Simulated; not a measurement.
**Single-point calculation, with input and output: LiH2 (charge −4)**

LiH2 (R3m, 3 atoms in the cell, total charge −4), computed with DFT, PBE, plane waves, PAW, no spin polarisation.

The structure was made by swapping elements on the sites of another compound; it need not be a known phase. Some settings of this run were made unusual or wrong on purpose.

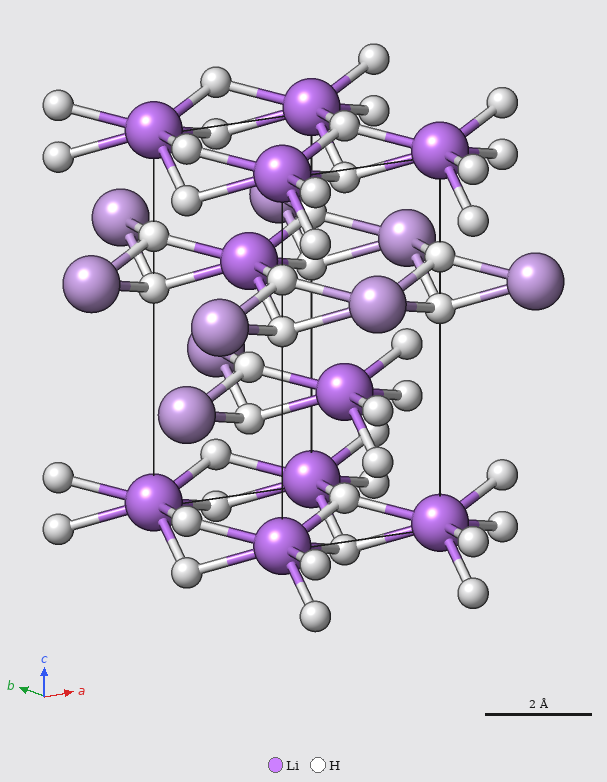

*The structure as given in the input (ball-and-stick view of the cell 3 times as large as that of the calculation, set on its symmetry axes, seen at an oblique angle; neighbours outside the cell are drawn fainter).*

The input
```yaml
crystal:
  lattice:
    - [1.593732404, 0.9201418325, 2.5757992375]
    - [-1.593732404, 0.9201418325, 2.5757992375]
    - [0.0, -1.840283665, 2.5757992375]
  atoms:
    - { symbol: Li, position: [0.0141313384, 0.0141313384, 0.0141313384] }
    - { symbol: H, position: [0.7290252106, 0.7290252106, 0.7290252106] }
    - { symbol: H, position: [0.590143451, 0.590143451, 0.590143451] }
basis:
  ecutwfc: 420
kpoints:
  mp_grid: { grid: [18, 18, 18] }
hamiltonian:
  xc: pbe
scf:
  occupations: { method: gaussian, width: 0.1 }
  max_iter: 80
output:
  forces: true
  eigenvalues: true
  stress: true
total_charge: -4
```

Launch command:
```bash
dft run input.yaml --threads 1 --pin off --max-ram 2560MiB --backend cpu --events-out ev --progress --plain --runs-dir out
```

The program's output
```
Engine: dft, x86_64-unknown-linux-gnu
Pseudopotentials: kind: paw
Pseudopotential: Li, paw, valence charge 3, recommended cutoff 420 eV (normal), Li.paw
Pseudopotential: H, paw, valence charge 1, recommended cutoff 420 eV (normal), H.paw
Functional definition: PBE
  parameter kappa = 0.804
  parameter beta = 0.06672455060314922
  exchange = pbe_x(kappa = kappa, mu = beta*pi^2/3)
  correlation = pbe_c(beta = beta)
Crystal: 3 atoms, lattice volume = 22.664 Å³
Basis set: ecut = 420 eV, 447 PW (Γ), exchange–correlation on 48×48×48 points (8 copies of the dense FFT grid, shifted against one another)
Bands: 9, of which v1, the nominal top of the filled ones, is band 5 counted from 1 (4 counted from 0)
Symmetry: 6 space group operations
Space group: R3m (ITA 160), of the structure as read, at distance tolerance 2.8e-5 Å
k-points: 580 of 5832 (time reversal used)
Non-local potential: Li, projectors of the file, l = 0: 3, l = 1: 2, l = 2: 1
Non-local potential: H, projectors of the file, l = 0: 2, l = 1: 1
PAW form: soft (Blöchl's): semilocal exchange-correlation on the pseudo side does not see the compensation charge
PAW one-centre angular grid: Li, 110 points (default); XC on 64 Gauss nodes
PAW one-centre angular grid: H, 110 points (default); XC on 64 Gauss nodes
Initial density: superposition of atomic densities (neutral atoms scaled as one to the charged cell's electrons: chi_scale 0, normalization atom), corrected by the library's trained network
Initial wavefunctions: pseudopotential atomic-orbital guess
Functional: x = pbe(κ = 0.804, μ = 0.2195149727645171), c = pbe(β = 0.06672455060314922)
SCF iter   1: F=—  HF=-239.185841 eV  |F-HF|=—  |Δ(HF+E_count)|=         —  Δρ=5.23e-1  dr2=3.97e1  ethr=1.77e-3  ⟨swp⟩=2.3  Hψ=24545  notcnv=0
preconditioner: auto → none  [metal: Δε(μ)=0.033 eV  Ē_g=13.795 eV  σ=0.100 eV  W_gap=0.18  n_scr=0 (ndim 8)  ℏωp=20.6 eV  f_vac=0.000  D(μ)=0.68/eV (n_scr^D=0)]
SCF iter   2: F=—  HF=-218.613015 eV  |F-HF|=—  |Δ(HF+E_count)|=    2.06e1  Δρ=2.10e-1  dr2=5.64e0  ethr=1.77e-3  ⟨swp⟩=3.3  Hψ=20041  notcnv=0  defer=270
SCF iter   3: F=—  HF=-215.947764 eV  |F-HF|=—  |Δ(HF+E_count)|=    2.67e0  Δρ=3.08e-2  dr2=9.78e-2  ethr=1.77e-3  ⟨swp⟩=3.5  Hψ=13758  notcnv=0  defer=267
SCF iter   4: F=—  HF=-215.984358 eV  |F-HF|=—  |Δ(HF+E_count)|=   3.66e-2  Δρ=3.39e-3  dr2=1.33e-3  ethr=1.09e-3  ⟨swp⟩=2.0  Hψ=9154  notcnv=0  defer=266
SCF iter   5: F=—  HF=-215.985212 eV  |F-HF|=—  |Δ(HF+E_count)|=   8.54e-4  Δρ=6.21e-4  dr2=1.06e-4  ethr=1.47e-5  ⟨swp⟩=2.7  Hψ=7272  notcnv=0  defer=266
SCF iter   6: F=—  HF=-215.985202 eV  |F-HF|=—  |Δ(HF+E_count)|=   9.59e-6  Δρ=1.86e-4  dr2=3.27e-6  ethr=1.17e-6  ⟨swp⟩=2.4  Hψ=7016  notcnv=0  defer=266
SCF iter   7: F=—  HF=-215.985205 eV  |F-HF|=—  |Δ(HF+E_count)|=   2.67e-6  Δρ=2.12e-5  dr2=7.17e-8  ethr=1.11e-9  ⟨swp⟩=5.9  Hψ=30955  notcnv=0
SCF iter   8: F=-215.985205 eV  HF=-215.985205 eV  |F-HF|=4.11e-10  |Δ(HF+E_count)|=   3.07e-8  Δρ=2.47e-6  dr2=9.54e-10  ethr=7.97e-10  ⟨swp⟩=2.0  Hψ=15877  notcnv=0
SCF 1 converged in 8 iterations: F = -215.985205 eV  dr2 = 9.54e-10
  greatest PAW one-centre occupation: 1.000 electrons in one spin orbital (limit 2), on the Li atom at site 0 (counted from 0), in its partial waves of l = 0
```

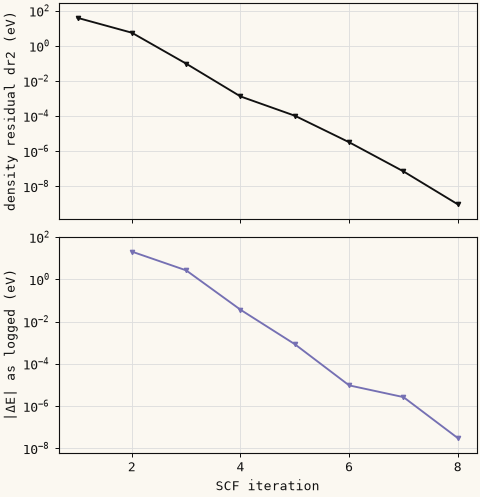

*Convergence of the self-consistent field: density residual dr2 and size of the energy change against the SCF iteration.*

The residual falls at every step.

```
SCF converged after 8 iterations
Free energy (F): -215.985205 eV
Harris-Foulkes:  -215.985205 eV  (|F-HF|=4.11e-10)
Internal energy: -215.981769 eV  (E = F + TS)
E sigma→0 (E₀):  -215.983487 eV
Entropy (-TS):   -0.003436 eV (-1.145 meV/atom)
Fermi energy:    6.939141 eV
--- Per-component energies (eV) ---
  E_band       = -91.045708
  E_kinetic    = 105.310160
  E_local      = -145.843802  (includes V_loc(G=0)·N_el)
  E_nonlocal   = -27.661526
  E_hartree    = 39.379914
  E_xc         = -66.987790
  E_vxc        = -87.305388  (∫ρ·V_xc dr)
  E_paw        = -22.715759  (= ΣΔE_a)
  E_vpaw       = -14.302093  (= ΣTr[D̂ρ^β])
  E_aug_tail   = -0.002861  (compensation charges beyond the density's cutoff)
  E_ewald      = -97.460105
  E_smearing   = -0.003436  (= −TS)
  E_closure    = -0.000000  (closes the sum)
  E_deformation_potential = -39.854104  (in the stress; not in F)
  Σ components = -215.985205   (vs F -215.985205, Δ=0.00e0)
--- Forces (eV/Å), atoms counted from 1 ---
  atom   1  Li     0.00000000     0.00000000    -0.47118166
  atom   2  H      0.00000000    -0.00000000     2.01614467
  atom   3  H     -0.00000000     0.00000000    -1.54497270
  max |Σ_I F_I| component: 9.69e-6 eV/Å
--- Stress (GPa, compression-positive) ---
      -75.016857      -0.000000      -0.000000
       -0.000000     -75.016857       0.000000
       -0.000000       0.000000     -68.552092
  P = ⅓ Tr σ = -72.8619 GPa (-728.619 kbar)
--- Band table (eV; the first three rows and the last of 580) ---
  k-point 0: bands = ["-45.3457", "-9.4992", "7.1476", "7.4788", "10.8207", "10.8207", "12.8971", "13.6926", "13.6926"]
  k-point 1: bands = ["-45.3451", "-9.4567", "6.6891", "7.6230", "10.4024", "10.6581", "12.6598", "13.9692", "14.4166"]
  k-point 2: bands = ["-45.3436", "-9.3306", "5.7458", "7.6626", "9.7190", "10.3020", "12.5779", "14.6436", "14.8835"]
  k-point 579: bands = ["-45.3286", "-5.7011", "-4.0359", "7.7348", "9.2555", "9.2555", "11.8634", "11.8634", "14.9122"]
```

Outcome

- outcome: converged
- space group (tolerance 0.01 Å): R3m (160)
- electrons treated: 9
- free energy: −215.9852 eV
- Fermi energy: 6.939 eV
- gap on the k-point mesh: none (metallic)
- pressure: −72.86 GPa
- largest force (length of the vector): 2.016 eV/Å
- hardware: 1 thread of Intel Xeon @ 2.90GHz (Ice Lake), 192 GiB of memory available, shared host
- wall time: 13 s
- peak memory: 0.48 GiB

A setting was made wrong on purpose: a charge that the system can't hold (`total_charge`). The cell cannot bind or give up so many electrons; the background charge dominates. The program still converged, but the numbers can't be taken as results for the intended system.
